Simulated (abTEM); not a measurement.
# Intensity of 100 against tilt in LiAl₃

LiAl₃ in the cubic space group Pm3̄m; a = 4.029 Å. A beam of 300 keV electrons is tilted in steps through the Bragg condition of 100 (1.0 on the axis, a tilt of 2.44 mrad), in a multislice simulation (abTEM) with the atoms at rest. It is also turned 46 mrad off the zone axis [001], so that at the Bragg condition 95 % or more of the intensity stays in the row of reflections through the direct beam and 100.

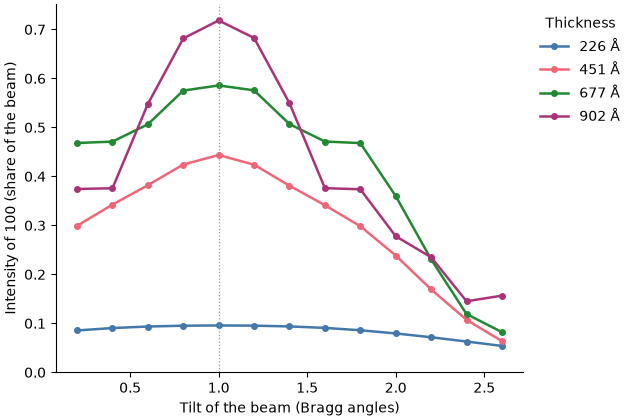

Behind 226 Å the curve is a single broad hump of 9.6 %. Behind 902 Å the highest value shown is 72 %, at the Bragg condition. Whether LiAl₃ takes this structure at room conditions isn't tested here.

Cost of the run (abTEM, rocking curves, LiAl3): 22 s of wall time on 1 thread of Arm Neoverse N1, shared host.
